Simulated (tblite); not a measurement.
# C3H7O2S2Si: geometry relaxation (part 1 of 4)

System: C3H7O2S2Si, multiplicity 2.
Method: GFN2-xTB geometry optimisation, gas phase (tblite 0.8.0).

It belongs to a series of runs on one base structure; here: H added to O.

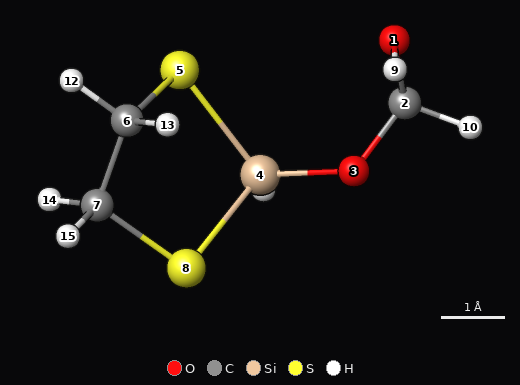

The starting structure (ball-and-stick view, seen at a tilt; atoms are numbered from 1 in the order of the input).

The input
```
{"job": {"kind": "relax", "xc": "GFN2-xTB", "basis": "xTB"}, "charge": 0, "multiplicity": 2}
O     -2.753300     1.173800     0.689700
C     -2.866500    -0.183000     0.389400
O     -1.872400    -0.523000    -0.522800
Si    -0.482200    -1.190800     0.131500
S      0.581300     0.180800     1.426600
C      1.675700     0.890500     0.141900
C      2.300100    -0.236000    -0.616600
S      1.008000    -1.179200    -1.433300
H     -2.599700     1.631900    -0.174300
H     -3.837800    -0.429200    -0.098200
H     -0.649500    -2.508600     0.734100
H      2.472400     1.431000     0.697100
H      1.147000     1.579200    -0.522500
H      2.946600    -0.843400     0.041600
H      2.925800     0.213900    -1.423000
```

The first line tells a small driver script what to run in tblite; the rest is the geometry in Å.

Hardware: 1 CPU thread, shared host.

Command:
```bash
OMP_NUM_THREADS=1 python <driver script> task.json out
```

What the program printed
```
step      E/eV     max force
  0    -716.80274    2.527
  1    -717.00244    1.438
  2    -717.13155    0.722
  3    -717.19679    0.788
  4    -717.27405    0.656
  5    -717.30278    0.513
  6    -717.32574    0.377
  7    -717.34341    0.297
  8    -717.35591    0.347
  9    -717.36588    0.306
 10    -717.37777    0.336
 11    -717.39189    0.387
 12    -717.40559    0.369
 13    -717.41977    0.365
 14    -717.43525    0.400
 15    -717.45067    0.384
 16    -717.45817    0.772
 17    -717.45809    0.740
 18    -717.47396    0.212
 19    -717.47761    0.145
 20    -717.48254    0.205
 21    -717.48616    0.161
 22    -717.49021    0.146
 23    -717.49478    0.164
 24    -717.50097    0.229
 25    -717.50849    0.369
 26    -717.49695    1.006
 27    -717.52067    0.219
 28    -717.52415    0.140
 29    -717.52685    0.127
 30    -717.52850    0.107
 31    -717.53140    0.121
 32    -717.53293    0.101
 33    -717.53446    0.102
 34    -717.53573    0.103
 35    -717.53739    0.104
 36    -717.53910    0.128
 37    -717.54102    0.121
 38    -717.54324    0.194
 39    -717.54604    0.232
 40    -717.54932    0.228
 41    -717.55295    0.212
 42    -717.55635    0.200
 43    -717.56014    0.198
 44    -717.56422    0.218
 45    -717.57110    0.200
 46    -717.57804    0.188
 47    -717.58272    0.167
 48    -717.58673    0.297
 49    -717.58979    0.267
 50    -717.59506    0.185
 51    -717.60168    0.270
 52    -717.60899    0.307
 53    -717.61827    0.300
 54    -717.62549    0.237
 55    -717.63184    0.163
 56    -717.63543    0.127
 57    -717.63857    0.130
 58    -717.64135    0.117
 59    -717.64327    0.136
 60    -717.64478    0.120
 61    -717.64643    0.102
 62    -717.64858    0.136
 63    -717.65095    0.144
 64    -717.65287    0.097
 65    -717.65406    0.090
 66    -717.65477    0.056
 67    -717.65534    0.066
 68    -717.65581    0.050
 69    -717.65624    0.073
 70    -717.65670    0.056
 71    -717.65722    0.070
 72    -717.65776    0.066
 73    -717.65827    0.043
 74    -717.65876    0.059
 75    -717.65930    0.055
 76    -717.65997    0.064
 77    -717.66078    0.072
 78    -717.66163    0.063
 79    -717.66238    0.066
 80    -717.66303    0.072
 81    -717.66371    0.065
 82    -717.66451    0.072
 83    -717.66547    0.082
 84    -717.66658    0.085
 85    -717.66766    0.078
 86    -717.66847    0.061
 87    -717.66898    0.071
 88    -717.66938    0.065
 89    -717.66978    0.054
 90    -717.67013    0.051
 91    -717.67041    0.046
 92    -717.67066    0.048
 93    -717.67098    0.051
 94    -717.67142    0.074
 95    -717.67181    0.060
 96    -717.67201    0.025
 97    -717.67208    0.020
 98    -717.67212    0.017
 99    -717.67218    0.021
100    -717.67226    0.019
101    -717.67231    0.021
102    -717.67239    0.023
103    -717.67251    0.038
104    -717.67272    0.047
105    -717.67297    0.044
106    -717.67317    0.038
107    -717.67332    0.036
108    -717.67347    0.042
109    -717.67369    0.050
110    -717.67395    0.040
111    -717.67415    0.033
112    -717.67425    0.018
113    -717.67430    0.019
114    -717.67434    0.014
115    -717.67440    0.018
116    -717.67447    0.020
117    -717.67455    0.030
118    -717.67464    0.030
119    -717.67472    0.030
120    -717.67480    0.023
121    -717.67486    0.019
122    -717.67492    0.023
123    -717.67497    0.019
124    -717.67501    0.015
125    -717.67504    0.011
126    -717.67506    0.009
```

Trajectory as extended XYZ (Å, eV, eV/Å), 53 of the 127 frames kept, from step=0 to step=126
```
15
Properties=species:S:1:pos:R:3:forces:R:3 step=0 energy=-716.80274
O    -2.7533    1.1738    0.6897   -0.4470  -0.9680  -0.7700
C    -2.8665   -0.1830    0.3894   -0.2120   1.8350  -1.7240
O    -1.8724   -0.5230   -0.5228    0.6340  -1.0180   1.2460
Si   -0.4822   -1.1908    0.1315    0.3160   0.6100  -0.5750
S     0.5813    0.1808    1.4266   -0.3800   0.0970   0.1440
C     1.6757    0.8905    0.1419    0.5280   0.3750   0.7880
C     2.3001   -0.2360   -0.6166    0.9370   0.4890  -0.4120
S     1.0080   -1.1792   -1.4333   -0.4960  -0.6910  -0.4490
H    -2.5997    1.6319   -0.1743    0.1740  -0.1260   0.9520
H    -3.8378   -0.4292   -0.0982    0.3760  -0.2320   0.8800
H    -0.6495   -2.5086    0.7341   -0.0670   0.3680  -0.0850
H     2.4724    1.4310    0.6971   -0.5580  -0.1070  -0.2590
H     1.1470    1.5792   -0.5225   -0.0970  -0.1180   0.2400
H     2.9466   -0.8434    0.0416   -0.4290   0.0030  -0.3530
H     2.9258    0.2139   -1.4230   -0.2780  -0.5150   0.3760
15
Properties=species:S:1:pos:R:3:forces:R:3 step=2 energy=-717.13155
O    -2.7730    1.1497    0.6697   -0.2830   0.5800   0.1660
C    -2.8752   -0.1279    0.3235   -0.0090  -0.4210  -0.5320
O    -1.8485   -0.5640   -0.4791    0.0030  -0.3940   0.1390
Si   -0.4624   -1.1724    0.1134    0.6700  -0.1240   0.1260
S     0.5669    0.1864    1.4323   -0.1080   0.1750   0.0670
C     1.6871    0.8966    0.1611   -0.1630  -0.1920  -0.0390
C     2.3197   -0.2205   -0.6244   -0.4410  -0.0950   0.0480
S     0.9945   -1.2033   -1.4503    0.1910  -0.1050  -0.1880
H    -2.5890    1.6365   -0.1437    0.3410   0.6270   0.1060
H    -3.8292   -0.4417   -0.0660   -0.3580  -0.4050   0.1480
H    -0.6513   -2.4893    0.7292    0.0530   0.4040  -0.1010
H     2.4582    1.4338    0.6941    0.0780   0.2660   0.2140
H     1.1447    1.5727   -0.5089   -0.0460  -0.0820   0.2670
H     2.9308   -0.8458    0.0274   -0.1430  -0.1790  -0.1490
H     2.9222    0.1974   -1.4173    0.2160  -0.0540  -0.2710
15
Properties=species:S:1:pos:R:3:forces:R:3 step=5 energy=-717.30278
O    -2.8190    1.1682    0.6512   -0.0780  -0.1340  -0.3720
C    -2.8891   -0.1086    0.2282   -0.1190  -0.0930   0.2120
O    -1.8277   -0.6370   -0.4340   -0.1630   0.1000  -0.1450
Si   -0.3873   -1.1653    0.1119   -0.2090   0.0520   0.0550
S     0.5480    0.2124    1.4466    0.1390   0.1310   0.0690
C     1.6860    0.8884    0.1784    0.0450   0.0340  -0.0680
C     2.3008   -0.2209   -0.6370    0.0370  -0.1170  -0.0820
S     1.0091   -1.2296   -1.4852    0.1960   0.1800  -0.0170
H    -2.5405    1.7130   -0.0992    0.2500   0.4120   0.1770
H    -3.8592   -0.4985   -0.0256   -0.0200  -0.2150  -0.0520
H    -0.6432   -2.4409    0.7204    0.1840  -0.2220   0.1790
H     2.4494    1.4577    0.7102   -0.0130  -0.0760   0.0050
H     1.1332    1.5629   -0.4718   -0.1310   0.1020   0.0280
H     2.9008   -0.8694   -0.0003   -0.0600  -0.1600  -0.0380
H     2.9344    0.1755   -1.4327   -0.0590   0.0080   0.0490
15
Properties=species:S:1:pos:R:3:forces:R:3 step=7 energy=-717.34341
O    -2.8401    1.1696    0.6202   -0.1590  -0.0690  -0.1810
C    -2.9022   -0.1125    0.2120    0.0220   0.0940   0.0040
O    -1.8321   -0.6534   -0.4309   -0.0680   0.1010  -0.0440
Si   -0.3778   -1.1605    0.1157   -0.2920   0.0340  -0.0400
S     0.5517    0.2293    1.4552    0.0560  -0.0510  -0.0540
C     1.6878    0.8875    0.1781    0.0490   0.0610  -0.0500
C     2.2962   -0.2284   -0.6449    0.1740   0.1230   0.0970
S     1.0256   -1.2252   -1.4969   -0.2510   0.0730   0.0800
H    -2.5065    1.7662   -0.0722    0.1720  -0.0250   0.1210
H    -3.8703   -0.5324   -0.0168    0.1240  -0.0780  -0.0210
H    -0.6265   -2.4400    0.7302    0.2180  -0.1340   0.1300
H     2.4467    1.4603    0.7159    0.0130  -0.1250  -0.0920
H     1.1206    1.5667   -0.4576   -0.0250   0.0460  -0.0230
H     2.8872   -0.8888   -0.0116   -0.0100  -0.0840   0.0040
H     2.9354    0.1697   -1.4353   -0.0220   0.0330   0.0700
15
Properties=species:S:1:pos:R:3:forces:R:3 step=10 energy=-717.37777
O    -2.8756    1.1733    0.5849   -0.2260   0.2260   0.0710
C    -2.9096   -0.1146    0.2139   -0.0210   0.0410  -0.1710
O    -1.8450   -0.6433   -0.4463    0.0750   0.0460  -0.0050
Si   -0.4072   -1.1598    0.1199    0.1320  -0.0830   0.0710
S     0.5617    0.2300    1.4512   -0.0960  -0.1100  -0.0490
C     1.6906    0.8922    0.1701   -0.0500  -0.0420   0.0660
C     2.3045   -0.2251   -0.6390   -0.1710  -0.0680  -0.0460
S     1.0057   -1.2058   -1.4896   -0.1540   0.0670   0.0310
H    -2.4614    1.7915   -0.0460    0.1280  -0.3070   0.0460
H    -3.8637   -0.5619   -0.0203    0.0240   0.0020   0.0210
H    -0.5850   -2.4562    0.7532    0.1270   0.1370  -0.0020
H     2.4523    1.4483    0.7095    0.0950   0.0620   0.0010
H     1.1119    1.5755   -0.4549    0.1020  -0.0390  -0.0320
H     2.8801   -0.9101   -0.0152   -0.0260   0.0670   0.0060
H     2.9362    0.1739   -1.4301    0.0600   0.0000  -0.0050
15
Properties=species:S:1:pos:R:3:forces:R:3 step=12 energy=-717.40559
O    -2.9340    1.1935    0.5547   -0.0260   0.0720  -0.1670
C    -2.9182   -0.1027    0.1875   -0.1160  -0.0070  -0.0690
O    -1.8463   -0.6364   -0.4527    0.0990   0.1770   0.0870
Si   -0.4189   -1.1638    0.1271    0.1480  -0.0040   0.0830
S     0.5596    0.2217    1.4440   -0.0440   0.0540   0.1320
C     1.6906    0.8935    0.1716    0.0020  -0.0810   0.0530
C     2.3002   -0.2238   -0.6378   -0.2450  -0.1820  -0.1610
S     0.9690   -1.1862   -1.4839    0.2080   0.1010  -0.1820
H    -2.4047    1.7874   -0.0116    0.0280  -0.3440   0.1300
H    -3.8550   -0.5923   -0.0162   -0.0610   0.0660   0.0370
H    -0.5339   -2.4548    0.7739    0.0080   0.0560   0.0220
H     2.4638    1.4429    0.7027    0.0220   0.0700   0.0550
H     1.1132    1.5787   -0.4527    0.1160  -0.0390  -0.0240
H     2.8679   -0.9246   -0.0205   -0.0850   0.1320  -0.0170
H     2.9421    0.1747   -1.4249   -0.0540  -0.0720   0.0220
15
Properties=species:S:1:pos:R:3:forces:R:3 step=15 energy=-717.45067
O    -3.0192    1.2239    0.4876    0.1120  -0.2550  -0.2640
C    -2.9448   -0.0809    0.1229   -0.0150  -0.0570   0.0340
O    -1.8292   -0.6115   -0.4345    0.0170   0.1900   0.1420
Si   -0.4055   -1.1630    0.1403   -0.0620   0.1380  -0.1090
S     0.5509    0.2253    1.4562    0.1670   0.2050   0.1060
C     1.6927    0.8852    0.1827    0.0440   0.0510  -0.0490
C     2.2678   -0.2368   -0.6531    0.1860   0.1320   0.1110
S     0.9429   -1.1550   -1.5098    0.0000  -0.0040  -0.1460
H    -2.3203    1.7400    0.0588    0.0370  -0.0730   0.1080
H    -3.8560   -0.6285    0.0028   -0.1010   0.0380   0.0130
H    -0.4663   -2.4405    0.8034   -0.0610  -0.1140   0.0430
H     2.4769    1.4438    0.7013   -0.0960  -0.1590  -0.0090
H     1.1303    1.5752   -0.4469   -0.0130   0.0370   0.0020
H     2.8349   -0.9303   -0.0332   -0.0610  -0.0910   0.0340
H     2.9405    0.1612   -1.4173   -0.1530  -0.0380  -0.0160
15
Properties=species:S:1:pos:R:3:forces:R:3 step=17 energy=-717.45809
O    -3.0508    1.2274    0.4185   -0.6790  -0.1840   0.1970
C    -2.9669   -0.0804    0.0900    0.1840  -0.0520   0.0470
O    -1.8141   -0.5679   -0.4095    0.1150  -0.2090  -0.0420
Si   -0.3962   -1.1518    0.1428    0.0240  -0.0020   0.0340
S     0.5604    0.2482    1.4782    0.0760  -0.0310  -0.2080
C     1.6958    0.8804    0.1850   -0.0620   0.1230  -0.0120
C     2.2524   -0.2412   -0.6572    0.1530   0.1150   0.1710
S     0.9374   -1.1313   -1.5450   -0.3190  -0.0290   0.2420
H    -2.2748    1.6836    0.1139    0.6360   0.3480  -0.1500
H    -3.8690   -0.6395    0.0142   -0.1350  -0.1160  -0.0500
H    -0.4340   -2.4403    0.8245   -0.0570   0.1830  -0.1550
H     2.4784    1.4330    0.7030    0.0740  -0.0990   0.0090
H     1.1454    1.5748   -0.4458   -0.1170   0.1090  -0.0150
H     2.8079   -0.9353   -0.0363    0.0260  -0.2590   0.0900
H     2.9237    0.1482   -1.4150    0.0800   0.1040  -0.1570
15
Properties=species:S:1:pos:R:3:forces:R:3 step=19 energy=-717.47761
O    -3.0564    1.2297    0.4211    0.0440   0.0020  -0.1250
C    -2.9627   -0.0815    0.0944    0.0080  -0.0800   0.0460
O    -1.8181   -0.5808   -0.4173    0.0220  -0.0500   0.0230
Si   -0.4018   -1.1539    0.1445    0.0470   0.0400   0.0420
S     0.5618    0.2437    1.4686    0.0450   0.0270  -0.0400
C     1.6947    0.8850    0.1830    0.0060   0.0480  -0.0250
C     2.2602   -0.2376   -0.6524    0.0430   0.0040   0.0180
S     0.9271   -1.1322   -1.5314   -0.0580   0.0280   0.0860
H    -2.2699    1.7040    0.1133   -0.0320  -0.0830   0.0950
H    -3.8666   -0.6480    0.0116   -0.0050   0.0320  -0.0250
H    -0.4311   -2.4381    0.8220   -0.0800   0.0850  -0.0860
H     2.4811    1.4309    0.7018    0.0370  -0.0430   0.0240
H     1.1374    1.5793   -0.4446   -0.0300   0.0620  -0.0130
H     2.8108   -0.9458   -0.0357   -0.0300  -0.0830   0.0290
H     2.9292    0.1532   -1.4178   -0.0180   0.0120  -0.0500
15
Properties=species:S:1:pos:R:3:forces:R:3 step=22 energy=-717.49021
O    -3.0785    1.2320    0.3594   -0.0040   0.0180  -0.0730
C    -2.9687   -0.0925    0.0884    0.0190   0.0110   0.1170
O    -1.8093   -0.5731   -0.4050   -0.0810  -0.1200  -0.0170
Si   -0.3946   -1.1401    0.1556   -0.0310   0.0710   0.0360
S     0.5754    0.2586    1.4697   -0.0350   0.0090   0.0540
C     1.6983    0.8926    0.1785    0.0760  -0.0170   0.0070
C     2.2599   -0.2385   -0.6501   -0.0860  -0.0290  -0.0820
S     0.9080   -1.1121   -1.5290    0.0590   0.0190  -0.0160
H    -2.2390    1.6705    0.1622   -0.0390  -0.0510   0.0640
H    -3.8748   -0.6575    0.0103    0.0670   0.0080  -0.0790
H    -0.4225   -2.4236    0.8197   -0.0750  -0.0280  -0.0040
H     2.4919    1.4173    0.7057    0.0500   0.0720  -0.0200
H     1.1380    1.5926   -0.4451    0.0900  -0.0060   0.0250
H     2.7906   -0.9681   -0.0334   -0.0330   0.1060  -0.0630
H     2.9209    0.1500   -1.4258    0.0230  -0.0620   0.0520
15
Properties=species:S:1:pos:R:3:forces:R:3 step=24 energy=-717.50097
O    -3.0937    1.2314    0.3001   -0.0120  -0.0300  -0.0560
C    -2.9687   -0.1060    0.1045   -0.0200   0.0790   0.2140
O    -1.8092   -0.5809   -0.3955   -0.0930  -0.1090  -0.0300
Si   -0.3892   -1.1189    0.1698   -0.0700  -0.0420  -0.0700
S     0.5859    0.2743    1.4754   -0.0090   0.0590   0.0430
C     1.7093    0.8989    0.1741    0.0290  -0.0070   0.0980
C     2.2522   -0.2421   -0.6553    0.0080   0.1100   0.0290
S     0.8987   -1.0937   -1.5257   -0.0980  -0.0710  -0.1210
H    -2.2208    1.6328    0.2075    0.0120   0.0710   0.0400
H    -3.8772   -0.6590   -0.0028    0.0050  -0.0680  -0.1370
H    -0.4337   -2.4114    0.8111   -0.0370  -0.0540   0.0490
H     2.5078    1.4121    0.7082    0.0290   0.0660  -0.0950
H     1.1482    1.6055   -0.4445    0.1480  -0.0440   0.0570
H     2.7708   -0.9765   -0.0356    0.0260   0.1020  -0.0570
H     2.9152    0.1415   -1.4301    0.0800  -0.0640   0.0360
```

The GFN2-xTB geometry optimisation behind this (15 atoms in its input) took 0.93 s (wall time) on one thread of Arm Neoverse V2, with a peak memory of 0.18 GiB. The machine was shared with other jobs.
